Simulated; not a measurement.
# Atoms in BiBr₃

BiBr₃, cubic, space group Pm3̄m (No. 221), a = 5.662 Å. The picture shows the structure after relaxing cell and atoms with PBEsol.

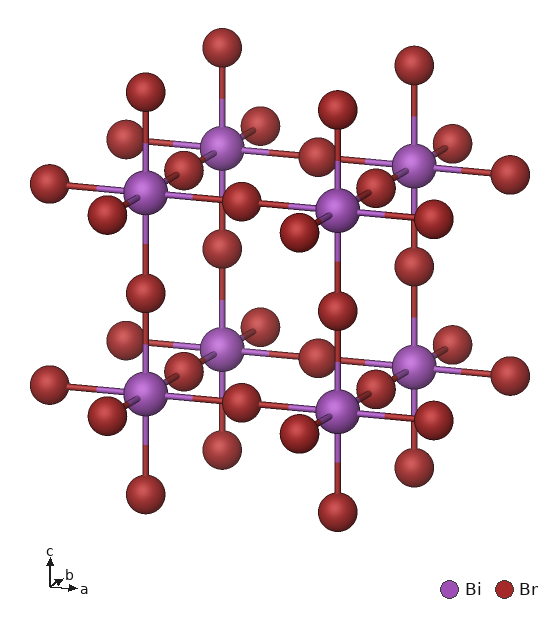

Atoms beyond the cell are drawn where they complete the neighbours of those inside.

**By how many Br atoms is Bi surrounded, and in which shape?** Six Br, at the corners of a regular octahedron, 2.83 Å away.

**And seen from Br: to which atoms is it bound?** To two Bi.

**Which formula do these two numbers give?** Each Bi has 6 bonds to Br and each Br has 2 to Bi, so there are 6/2 = 3 Br for each Bi: BiBr₃.

The structure was constructed for the calculation and doesn't come from an experiment.

Cost of the run (cell relaxation, PBEsol, BiBr3, 4 atoms, k-mesh 4×4×4, cutoff 420 eV): 14 s of wall time on 4 threads of Arm Neoverse N1, shared host.
